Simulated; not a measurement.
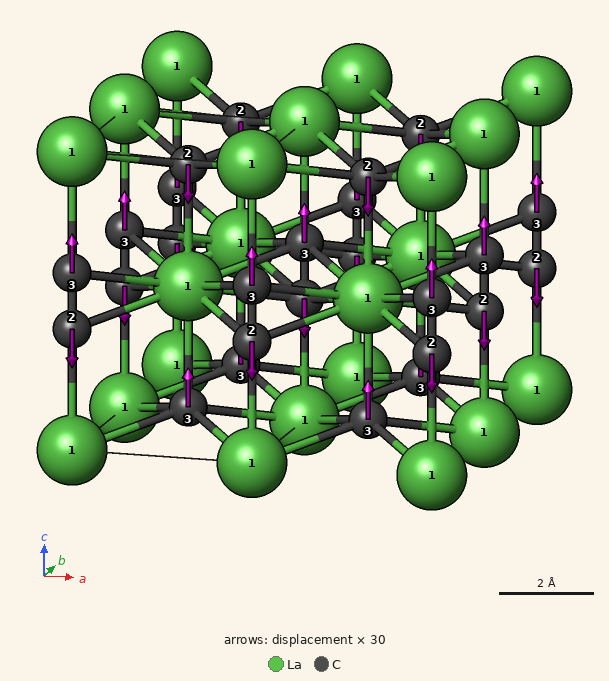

This is a relaxation of solid LaC₂ (built on the CaC2 type) (coarse preliminary run). The starting structure is drawn; purple arrows show the displacements (the part carried along by the change of the cell is left out), 30 times their true length.

The picture is a ball-and-stick view of the conventional cell (2 times the calculation's cell), repeated 2 × 2 × 1 with one cell outlined, seen slightly off an axis. Lengths and directions refer to the drawn axes.

The calculation used an electronic-structure code, DFT PBE, scalar-relativistic, plane waves, PAW. Settings: plane-wave cutoff 420 eV; k-point mesh 8 × 8 × 8; occupations gaussian; smearing width 0.05 eV; no spin polarisation; cell and atoms relaxed; force threshold 0.03 eV/Å; at most 60 steps.

**Atoms of which element are displaced furthest, and by how much?**

Carbon: up to 0.029 Å, against 0.000 Å for lanthanum.

**What happened in the run?**

The largest moves relative to the cell, 0.029 Å, are those of C2 and C3. C2 goes along −c. La stays in place. The drawn cell changes as follows: a = b 3.999 → 3.953 Å (−1.2 %), c 6.558 → 6.574 Å (+0.2 %); the volume changes by −2.1 %. Some distances before and after: C2–C3 1.233 → 1.295 Å, La1–C2 2.894 → 2.869 Å, La1–C2 (another image) 2.663 → 2.640 Å. The space group stays I4/mmm (No. 139). Over 4 accepted moves (5 points after the start) the energy falls by 0.137 eV per cell of the calculation. Largest force component: 4.5 eV/Å at the start, 0.0022 eV/Å at the end. The pressure goes from 3.53 to −0.05 GPa. The SCF was repeated once at an unchanged geometry on a basis and grid sized afresh for the cell, which shifted the energy by 1.2 meV per cell of the calculation at most.

Timing: the PBE cell relaxation behind this (3 atoms in its input) took 30 s of wall time on 4 threads of AMD EPYC (Zen 3), with a peak memory of 0.42 GiB. Launch command: `dft run input.yaml --threads 4 --pin off --max-ram 7168MiB --backend cpu --events-out ev --progress --plain --runs-dir out`. The host was shared, and the program was a development build.
